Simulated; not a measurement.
Input file:

```
crystal:
  periodic: [false, false, false]
  atoms:
    - {symbol: Li, position_ang: [-1.046893, 0.528984, -0.834673]}
    - {symbol: Li, position_ang: [1.279146, 0.165462, 0.639443]}
    - {symbol: O, position_ang: [-0.232253, -0.694446, 0.195220]}
basis:
  gaussian: {orbitals: def2-TZVP, initial_orbitals: start.molden}
magnetization: {spin_polarized: true, initial_magnetization: 2}
hamiltonian: {xc: pbe0, dispersion: d4}
output: {orbitals: {seedname: orbitals}}
```

Launched as:

```sh
dft run in.yaml --threads 4 --pin off --events-out ev --progress --plain --max-ram 3916MiB
```

Geometry: r2SCAN-D4/def2-TZVP.

The calculation used UKS PBE0-D4/def2-TZVP.

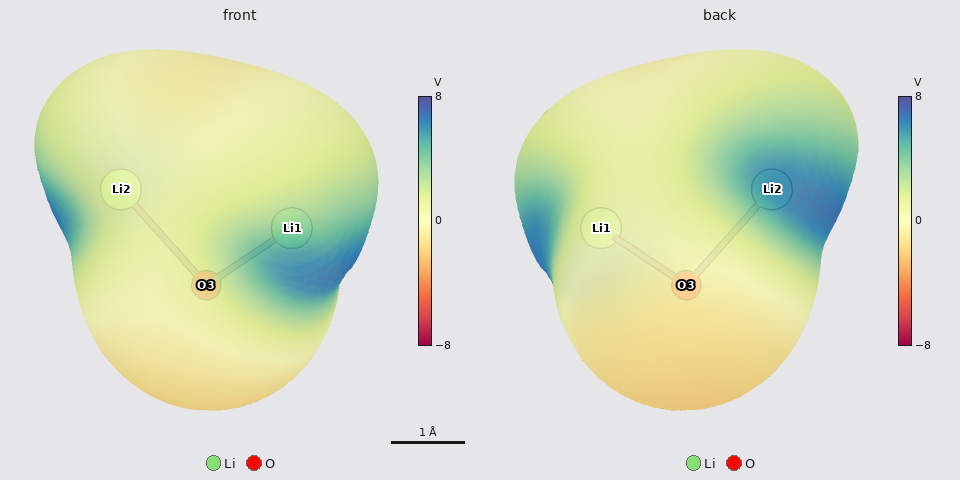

Li₂O (triplet). The electrostatic potential painted on the density surface at 0.002 e/bohr³, seen from the front and from behind; the colour scale runs from red (negative) to blue (positive).

> Describe the electrostatic potential map.

The most negative region (about −1.9 V) lies over O3, the most positive (about +6.8 V) over Li1 and Li2. O3 is a likely acceptor of a hydrogen bond.

Time and hardware: the PBE0-D4/def2-TZVP single point behind this (3 atoms in its input) took 0.75 s on 4 threads of Arm Neoverse V2. The host was shared, so the time is rough. The program was a development build.
